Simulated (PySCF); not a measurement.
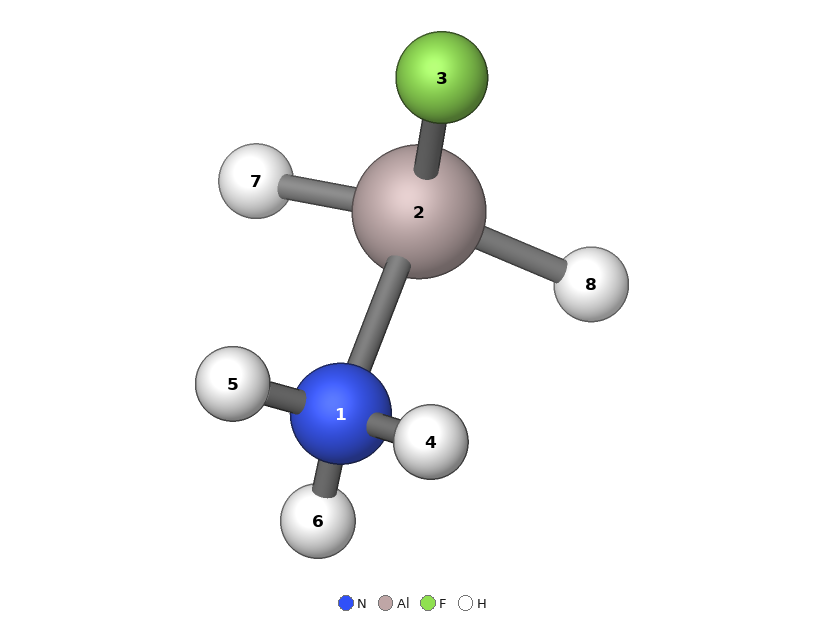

Atoms carry their numbers in the input. The computed structure is the end point of a PBE0-D3(BJ)/def2-SVP optimisation. No frequency run is at hand to confirm it as a minimum.

What are the angles Al2–N1–H4, Al2–N1–H5, Al2–N1–H6, H4–N1–H5, H4–N1–H6, H5–N1–H6, N1–Al2–F3, N1–Al2–H7, F3–Al2–H7, H7–Al2–H8?

```json
{"angle": "Al2–N1–H4", "degrees": "109.8"}
{"angle": "Al2–N1–H5", "degrees": "110.3"}
{"angle": "Al2–N1–H6", "degrees": "114.0"}
{"angle": "H4–N1–H5", "degrees": "107.2"}
{"angle": "H4–N1–H6", "degrees": "107.6"}
{"angle": "H5–N1–H6", "degrees": "107.7"}
{"angle": "N1–Al2–F3", "degrees": "95.3"}
{"angle": "N1–Al2–H7", "degrees": "101.1"}
{"angle": "F3–Al2–H7", "degrees": "115.6"}
{"angle": "H7–Al2–H8", "degrees": "121.6"}
```

Timing: the PBE0-D3(BJ)/def2-SVP geometry optimisation behind this (8 atoms in its input) took 10 s (wall time) on one thread of Arm Neoverse V2, with a peak memory of 0.31 GiB. The host was shared with other jobs, which can slow a run.
